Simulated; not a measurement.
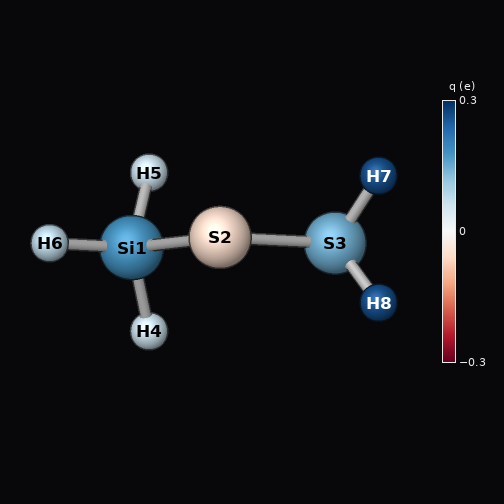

Atoms are coloured by their Mulliken charges. The species has charge +1 and is a spin singlet. The computed structure is the end point of a PBE0-D4/def2-TZVP optimisation. No frequency run is at hand to confirm it as a minimum. Properties computed with RKS PBE0-D4/def2-TZVP.

Which atom carries the highest charge (most positive or least negative)?

Answer. H7, H8 (0.26 e).

And the lowest?

Answer. S2 (−0.05 e).

Give the Mulliken charges atom by atom.

| atom | value (e) |
| --- | --- |
| Si1 | 0.18 |
| S2 | −0.05 |
| S3 | 0.14 |
| H4 | 0.06 |
| H5 | 0.06 |
| H6 | 0.08 |
| H7 | 0.26 |
| H8 | 0.26 |

Mulliken values depend strongly on the basis set and can even reverse the polarity of a bond.

The PBE0-D4/def2-TZVP relaxation behind this (8 atoms in its input) took 16 s of wall time on 2 threads of Arm Neoverse V2. The host was shared with other jobs. The program was a development build.
